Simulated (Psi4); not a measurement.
## Single-point calculation of SnH2Cl

The run: single-point calculation of SnH2Cl, multiplicity 2, SMILES [Cl][SnH2]. Method and program: MP2/def2-SVP, UHF, core potentials def2 (Psi4 1.11).

The geometry comes from this level: PBE0-D4/def2-TZVP.

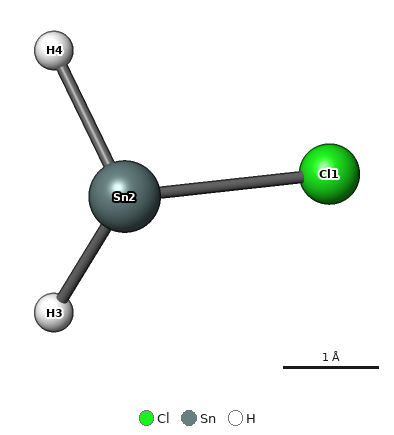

Figure 1. The structure (ball-and-stick view, seen at a tilt; atoms are numbered from 1 in the order of the input). Sticks mark near contacts.

## Results in brief

| quantity | value |
| --- | --- |
| outcome | converged |
| total energy | −674.100260 hartree |
| SCF energy | −673.871428 hartree |
| MP2 energy | −674.100260 hartree |
| correlation energy | −0.228832 hartree |
| basis functions | 54 |
| ⟨S²⟩ | 0.755 |
| hardware | 1 thread of Intel Xeon @ 2.50GHz (Skylake/Cascade Lake), 16 GiB of memory available, shared host |
| wall time | 6.6 s |
| peak memory | 0.2 GiB |

## Input file (job.dat)
```
memory 1.6 GB

molecule molecule1 {
  0 2
  Cl    -3.55759840     0.75286689    -1.10548978
  Sn     0.71809593    -0.33939481    -0.75041024
  H      0.77951203    -2.83458919     1.34094966
  H      2.16468128     2.30735560     0.47639996
  units au
  symmetry c1
}

set globals {
  basis           def2-SVP
  reference       uhf
  puream          true
  scf_type        direct
  num_frozen_docc 9
  ints_tolerance  1e-12
  maxiter         150
}

energy("mp2")
```

Launched with:
```bash
psi4 job.dat job.out -n 1
```

## What the program printed
```
Psi4 1.11 release

   => Loading Basis Set <=

    Name: DEF2-SVP
    Role: ORBITAL
    Keyword: BASIS

    !!!  WARNING: ECP capability is in beta. Please check occupations closely.  !!!

         ---------------------------------------------------------
                                   SCF
                              UHF Reference
                        1 Threads,   1525 MiB Core
         ---------------------------------------------------------

  ==> Geometry <==

    Molecular point group: c1
    Full point group: C1

    Geometry (in Bohr), charge = 0, multiplicity = 2:

       Center              X                  Y                   Z               Mass
    ------------   -----------------  -----------------  -----------------  -----------------
         CL          -3.332361852482     0.847831296603    -0.297250616429    34.968852682000
         SN           0.943332477518    -0.244430403397     0.057828923571   119.902201630000
         H            1.004748577518    -2.739624783397     2.149188823571     1.007825032230
         H            2.389917827518     2.402320006603     1.284639123571     1.007825032230

  Running in c1 symmetry.

  Rotational constants: A =      3.03920  B =      0.11094  C =      0.10903 [cm^-1]
  Rotational constants: A =  91113.03068  B =   3326.03022  C =   3268.64771 [MHz]
  Nuclear repulsion =  103.714349053145213

  Charge       = 0
  Multiplicity = 2
  Electrons    = 41
  Nalpha       = 21
  Nbeta        = 20

  ==> Algorithm <==

  SCF Algorithm Type is DIRECT.
  DIIS enabled.
  MOM disabled.
  Fractional occupation disabled.
  Guess Type is SAD.
  Energy threshold   = 1.00e-08
  Density threshold  = 1.00e-08
  Integral threshold = 1.00e-12

  ==> Primary Basis <==

  Basis Set: DEF2-SVP
    Blend: DEF2-SVP
    Number of shells: 24
    Number of basis functions: 54
    Number of Cartesian functions: 57
    Spherical Harmonics?: true
    Max angular momentum: 2

  Core potential: DEF2-SVP
    Number of shells: 4
    Number of ECP primitives: 18
    Number of ECP core electrons: 28
    Max angular momentum: 3

   => Loading Basis Set <=

    Name: (DEF2-SVP AUX)
    Role: JKFIT
    Keyword: DF_BASIS_SCF

  Starting with a DF guess...

  ==> Integral Setup <==

  DFHelper Memory: AOs need 0.010 GiB; user supplied 1.118 GiB.
  SCF_SUBTYPE=INCORE selected. In-core MEM_DF algorithm will be used.
  Using in-core AOs.

  ==> MemDFJK: Density-Fitted J/K Matrices <==

    J tasked:                   Yes
    K tasked:                   Yes
    wK tasked:                   No
    Memory [MiB]:              1144
    Algorithm:                 Core
    Schwarz Cutoff:           1E-12
    Mask sparsity (%):       0.5487
    Fitting Condition:        1E-10

   => Auxiliary Basis Set <=

  Basis Set: (DEF2-SVP AUX)
    Blend: DEF2-UNIVERSAL-JKFIT
    Number of shells: 96
    Number of basis functions: 382
    Number of Cartesian functions: 504
    Spherical Harmonics?: true
    Max angular momentum: 5

  Minimum eigenvalue in the overlap matrix is 2.5133622295E-02.
  Reciprocal condition number of the overlap matrix is 6.8881910132E-03.
    Using symmetric orthogonalization.

  ==> Pre-Iterations <==

  SCF Guess: Superposition of Atomic Densities via on-the-fly atomic UHF (no occupation information).

   -------------------------
    Irrep   Nso     Nmo
   -------------------------
     A         54      54
   -------------------------
    Total      54      54
   -------------------------

  ==> Iterations <==

                           Total Energy        Delta E     RMS |[F,P]|

   @DF-UHF iter SAD:  -672.05412465255210   -6.72054e+02   0.00000e+00
   @DF-UHF iter   1:  -673.84237680744695   -1.78825e+00   3.89021e-03 ADIIS/DIIS
   @DF-UHF iter   2:  -673.86812885799372   -2.57521e-02   1.26656e-03 ADIIS/DIIS
   @DF-UHF iter   3:  -673.87083922580246   -2.71037e-03   2.94217e-04 ADIIS/DIIS
   @DF-UHF iter   4:  -673.87126721938500   -4.27994e-04   1.09341e-04 ADIIS/DIIS
   @DF-UHF iter   5:  -673.87134131991979   -7.41005e-05   3.30316e-05 DIIS
   @DF-UHF iter   6:  -673.87134969438523   -8.37447e-06   1.18242e-05 DIIS
   @DF-UHF iter   7:  -673.87135094334735   -1.24896e-06   4.50158e-06 DIIS
   @DF-UHF iter   8:  -673.87135116391721   -2.20570e-07   1.40529e-06 DIIS
   @DF-UHF iter   9:  -673.87135118502670   -2.11095e-08   5.22325e-07 DIIS
   @DF-UHF iter  10:  -673.87135118752224   -2.49554e-09   2.36844e-07 DIIS
   @DF-UHF iter  11:  -673.87135118809977   -5.77529e-10   1.07869e-07 DIIS
   @DF-UHF iter  12:  -673.87135118824710   -1.47338e-10   3.41464e-08 DIIS
   @DF-UHF iter  13:  -673.87135118826018   -1.30740e-11   1.14042e-08 DIIS
   @DF-UHF iter  14:  -673.87135118826154   -1.36424e-12   4.97228e-09 DIIS

  DF guess converged.

  ==> DirectJK: Integral-Direct J/K Matrices <==

    J tasked:                  Yes
    K tasked:                  Yes
    wK tasked:                  No
    Integrals threads:           1
    Screening Type:           CSAM
    Screening Cutoff:        1E-12
    Incremental Fock:           No

   @UHF iter  15:  -673.87142792804912   -6.73871e+02   4.40591e-06 DIIS
   @UHF iter  16:  -673.87142793694727   -8.89816e-09   3.51937e-07 DIIS
   @UHF iter  17:  -673.87142793725002   -3.02748e-10   1.01082e-07 DIIS
   @UHF iter  18:  -673.87142793728754   -3.75167e-11   4.41999e-08 DIIS
   @UHF iter  19:  -673.87142793729936   -1.18234e-11   2.00465e-08 DIIS
   @UHF iter  20:  -673.87142793730254   -3.18323e-12   9.10486e-09 DIIS
  Energy and wave function converged.

  ==> Post-Iterations <==

   @Spin Contamination Metric:   4.804241934E-03
   @S^2 Expected:                7.500000000E-01
   @S^2 Observed:                7.548042419E-01
   @S   Expected:                5.000000000E-01
   @S   Observed:                5.000000000E-01

    Orbital Energies [Eh]
    ---------------------

    Alpha Occupied:

       1A   -104.763954     2A    -10.526491     3A     -8.001772
       4A     -7.998797     5A     -7.998223     6A     -5.900556
       7A     -4.091838     8A     -4.088511     9A     -4.084446
      10A     -1.361512    11A     -1.356130    12A     -1.354695
      13A     -1.351114    14A     -1.349630    15A     -1.051949
      16A     -0.677670    17A     -0.493433    18A     -0.484481
      19A     -0.454429    20A     -0.431170    21A     -0.337429

    Alpha Virtual:

      22A      0.079789    23A      0.131739    24A      0.144892
      25A      0.260690    26A      0.327537    27A      0.328441
      28A      0.353407    29A      0.458873    30A      0.461845
      31A      0.506536    32A      0.569941    33A      0.603425
      34A      0.785799    35A      0.875441    36A      0.933164
      37A      1.064303    38A      1.073917    39A      1.082895
      40A      1.086352    41A      1.150759    42A      1.227588
      43A      1.229093    44A      1.515692    45A      1.659633
      46A      1.767860    47A      1.792580    48A      1.852484
      49A      2.044573    50A      2.180004    51A     14.987323
      52A     15.341822    53A     15.448373    54A     52.249198

    Beta Occupied:

       1A   -104.763086     2A    -10.525569     3A     -7.999941
       4A     -7.997825     5A     -7.996656     6A     -5.895113
       7A     -4.088006     8A     -4.084079     9A     -4.081283
      10A     -1.358099    11A     -1.351979    12A     -1.349750
      13A     -1.346636    14A     -1.344920    15A     -1.044538
      16A     -0.634780    17A     -0.475512    18A     -0.465704
      19A     -0.441776    20A     -0.420070

    Beta Virtual:

      21A     -0.002301    22A      0.101037    23A      0.159433
      24A      0.164548    25A      0.274192    26A      0.337059
      27A      0.361584    28A      0.377689    29A      0.478427
      30A      0.491089    31A      0.556219    32A      0.594580
      33A      0.617633    34A      0.797361    35A      0.885883
      36A      0.950552    37A      1.068958    38A      1.075361
      39A      1.090769    40A      1.093777    41A      1.157501
      42A      1.230259    43A      1.234847    44A      1.522072
      45A      1.674027    46A      1.779175    47A      1.806275
      48A      1.864999    49A      2.055346    50A      2.190393
      51A     15.001762    52A     15.344488    53A     15.451653
      54A     52.251458

    Final Occupation by Irrep:
              A
    DOCC [    20 ]
    SOCC [     1 ]
    NA   [    21 ]
    NB   [    20 ]

  @UHF Final Energy:  -673.87142793730254

   => Energetics <=

    Nuclear Repulsion Energy =            103.7143490531452130
    One-Electron Energy =               -1219.3480034628587418
    Two-Electron Energy =                 441.7622264724109300
    Total Energy =                       -673.8714279373025420

  UHF NO Occupations:
  HONO-2 :   19  A 1.9995886
  HONO-1 :   20  A 1.9985318
  HONO-0 :   21  A 1.0000000
  LUNO+0 :   22  A 0.0014682
  LUNO+1 :   23  A 0.0004114
  LUNO+2 :   24  A 0.0002766
  LUNO+3 :   25  A 0.0001236

Computation Completed

Properties will be evaluated at   0.000000,   0.000000,   0.000000 [a0]

Properties computed using the SCF density matrix

 Multipole Moments:

 ------------------------------------------------------------------------------------
     Multipole            Electronic (a.u.)      Nuclear  (a.u.)        Total (a.u.)
 ------------------------------------------------------------------------------------

 L = 1.  Multiply by 2.5417464519 to convert [e a0] to [Debye]
 Dipole X            :         33.5864306          -32.5021706            1.0842600
 Dipole Y            :         -9.0057991            8.6983584           -0.3074407
 Dipole Z            :          0.2559501           -0.3471962           -0.0912461
 Magnitude           :                                                    1.1306925

 ------------------------------------------------------------------------------------

	total time  =          5 seconds =       0.08 minutes

  //>>>>>>>>>>>>>>>>>>>>>>>>>>>>>>>>>>>//
  //               DFMP2               //
  //<<<<<<<<<<<<<<<<<<<<<<<<<<<<<<<<<<<//

   => Loading Basis Set <=

    Name: (DEF2-SVP AUX)
    Role: RIFIT
    Keyword: DF_BASIS_MP2

	 --------------------------------------------------------
	                          DF-MP2
	      2nd-Order Density-Fitted Moller-Plesset Theory
	              UMP2 Wavefunction,   1 Threads

	 --------------------------------------------------------

	 --------------------------------------------------------
	                 NBF =    54, NAUX =   204
	 --------------------------------------------------------
	   CLASS    FOCC     OCC    AOCC    AVIR     VIR    FVIR
	   ALPHA       9      21      12      33      33       0
	    BETA       9      20      11      34      34       0
	 --------------------------------------------------------

	-----------------------------------------------------------
	 ==================> DF-MP2 Energies <====================
	-----------------------------------------------------------
	 Reference Energy          =    -673.8714279373025420 [Eh]
	 Singles Energy            =      -0.0000000000000000 [Eh]
	 Same-Spin Energy          =      -0.0562113995551485 [Eh]
	 Opposite-Spin Energy      =      -0.1726206646260458 [Eh]
	 Correlation Energy        =      -0.2288320641811944 [Eh]
	 Total Energy              =    -674.1002600014837753 [Eh]
	-----------------------------------------------------------
	 ================> DF-SCS-MP2 Energies <==================
	-----------------------------------------------------------
	 SCS Same-Spin Scale       =       0.3333333333333333 [-]
	 SCS Opposite-Spin Scale   =       1.2000000000000000 [-]
	 SCS Same-Spin Energy      =      -0.0187371331850495 [Eh]
	 SCS Opposite-Spin Energy  =      -0.2071447975512550 [Eh]
	 SCS Correlation Energy    =      -0.2258819307363045 [Eh]
	 SCS Total Energy          =    -674.0973098680387920 [Eh]
	-----------------------------------------------------------

	total time  =          0 seconds =       0.00 minutes

    Psi4 run time: 0:00:04.74
```
